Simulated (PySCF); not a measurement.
## Electronic structure of C$_{6}$H$_{9}$NSi in real space

```xyz
17

C     2.4771   -0.5030   -0.2514
C     1.3978    0.4620   -0.7349
C     0.1192    0.2459   -0.0015
C    -0.6672    1.1334    0.6178
C    -1.8073    0.3288    1.2049
C    -3.0844    0.6606    0.6780
N    -4.1080    0.9034    0.2220
Si   -0.9528   -1.2529    0.4340
H     3.3990   -0.3549   -0.8084
H     2.6816   -0.3456    0.8053
H     2.1483   -1.5316   -0.3874
H     1.2271    0.2981   -1.8031
H     1.7293    1.4953   -0.6017
H    -0.5651    2.2045    0.7037
H    -1.8509    0.3704    2.2958
H    -0.4622   -2.1859    1.4459
H    -1.6883   -1.9166   -0.6358
```

Geometry: GFN2-xTB.

Theory: PBE0/def2-SVPD, SCF density, gas phase in PySCF.

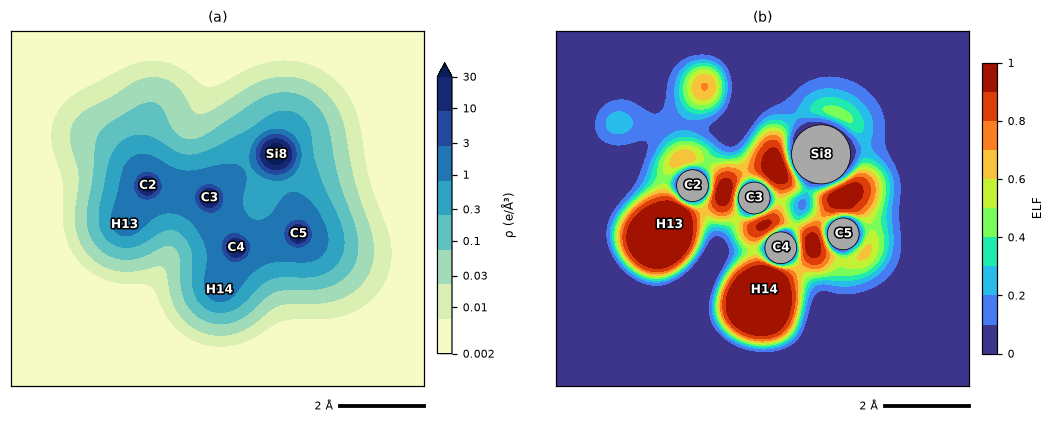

Figure 1. (a) electron density; (b) electron localisation function on the plane of atoms C3, Si8 and C5. Grey discs cover the atomic cores in the ELF map.

> Describe what can be read from this map.

The plane passes through C, Si and H nuclei. C–C (1.34 Å): the density is about 2.3 e/Å³ at the midpoint; the ELF peaks at about 0.90 between the atoms; a short, multiple covalent bond. C–Si (1.89 Å): ρ is about 0.9 e/Å³ halfway; the ELF peaks at about 0.95 between the atoms, as expected for a covalent bond. C–H (1.08 Å): ρ is about 2 e/Å³ halfway; the ELF climbs to about 1 towards the hydrogen, as it does in any bond to H; an ordinary covalent bond to hydrogen. C–C (1.49 Å): ρ at the midpoint is about 1.7 e/Å³; the ELF peaks at about 0.95 between the atoms: localised, covalent bonding. C–Si (1.96 Å): ρ at the midpoint is about 0.82 e/Å³; the ELF peaks at about 0.95 between the atoms; localised, covalent bonding.

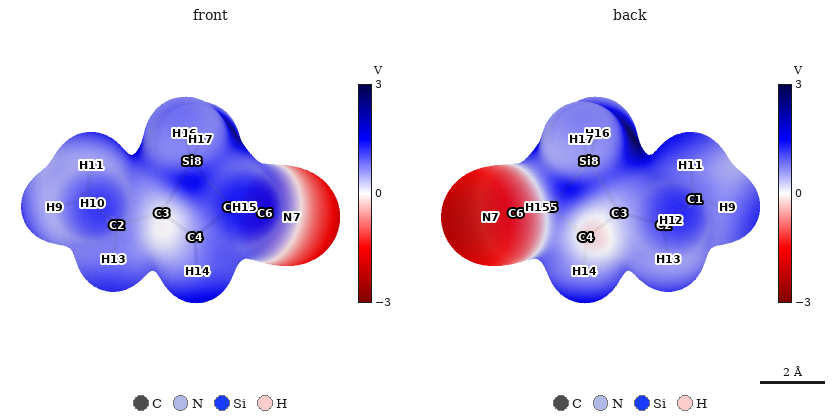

Figure 2. The molecular electrostatic potential painted on the density surface at 0.004 e/bohr³, seen from the front and from behind; the colour scale runs from red (negative) to blue (positive).

> Describe the electrostatic potential map.

The most negative region (about −2.3 V) lies over N7, the most positive (about +2.6 V) over Si8. N7 is a likely acceptor of a hydrogen bond.

The TDDFT PBE0/def2-SVPD run behind this (17 atoms in its input) took 1.8 min (wall time) on one thread of Arm Neoverse N1, with a peak memory of 0.93 GiB. The host was shared with other jobs, which can slow a run.
